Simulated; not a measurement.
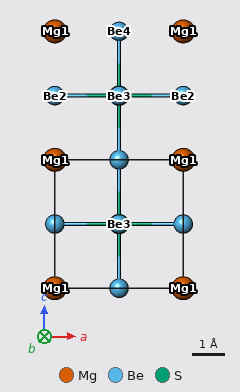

Starting structure of a crystal of MgBe$_{3}$S (a generated structure, set up in Pm-3m) (coarse preliminary run). The picture is a ball-and-stick view of the cell of the calculation, repeated 1 × 1 × 2 with one cell outlined, seen along the b axis.

All numbers below come from DFT PBE, scalar-relativistic, plane waves, PAW.

Input
```yaml
crystal:
  lattice:
    - [4.13605467, 0.0, 0.0]
    - [0.0, 4.13605467, 0.0]
    - [0.0, 0.0, 4.13605467]
  atoms:
    - { symbol: Mg, position: [0.0, 0.0, 0.0] }
    - { symbol: Be, position: [0.0, 0.5, 0.5] }
    - { symbol: Be, position: [0.5, 0.0, 0.5] }
    - { symbol: Be, position: [0.5, 0.5, 0.0] }
    - { symbol: S, position: [0.5, 0.5, 0.5] }
basis:
  ecutwfc: 420
kpoints:
  mp_grid: { grid: [4, 4, 4] }
hamiltonian:
  xc: pbe
scf:
  occupations: { method: gaussian, width: 0.1 }
  lower_state_search: "off"
output:
  forces: true
  stress: true
  eigenvalues: true
relax:
  adjacent_minimum: "off"
  f_tol: 0.04
  max_steps: 70
  cell: { stress_tol: 0.4 }
```

Run as
```bash
dft run input.yaml --threads 1 --pin off --max-ram 2560MiB --backend cpu --events-out ev --progress --plain --runs-dir out
```

Q: Predict the outcome.

A: The atoms keep their places relative to the cell (all moves are under 0.005 Å). The drawn cell changes as follows: a = b = c 4.136 → 4.197 Å (+1.5 %); the volume changes by +4.5 %. Near-neighbour distances that change, for instance: Be2–S5 2.068 → 2.098 Å. The space group stays Pm-3m (No. 221). Over 2 accepted moves (3 points after the start) the energy falls by 5.6 meV per atom. All forces vanish by symmetry, so only the cell relaxes. The pressure goes from 2.85 to 0.15 GPa. At 1 point the geometry stayed and the basis and grid were re-selected for the new cell (energy shift of 0.1 meV per atom at most each time). The run took 4.1 s on 1 thread of Arm Neoverse V2, with other jobs on the host, peak memory 0.3 GiB.

History of the run:

```csv
step,"E − E(0), meV/atom","pressure, GPa","volume, Å³/atom",note
0,0.00,2.85,14.151,
1,-4.29,1.29,14.490,
2,-5.54,0.14,14.782,
3,-5.62,0.15,14.782,"same geometry, new basis"
```

Final geometry:

```
CELL_PARAMETERS angstrom
4.19661 0.00000 0.00000
0.00000 4.19661 0.00000
0.00000 0.00000 4.19661
ATOMIC_POSITIONS crystal
Mg 0.00000 0.00000 0.00000
Be 0.00000 0.50000 0.50000
Be 0.50000 0.00000 0.50000
Be 0.50000 0.50000 0.00000
S 0.50000 0.50000 0.50000
```

The end point in the same view:

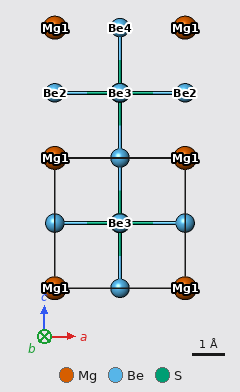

Limits of the set-up: the k-point mesh is coarse for a cell with partly filled bands.
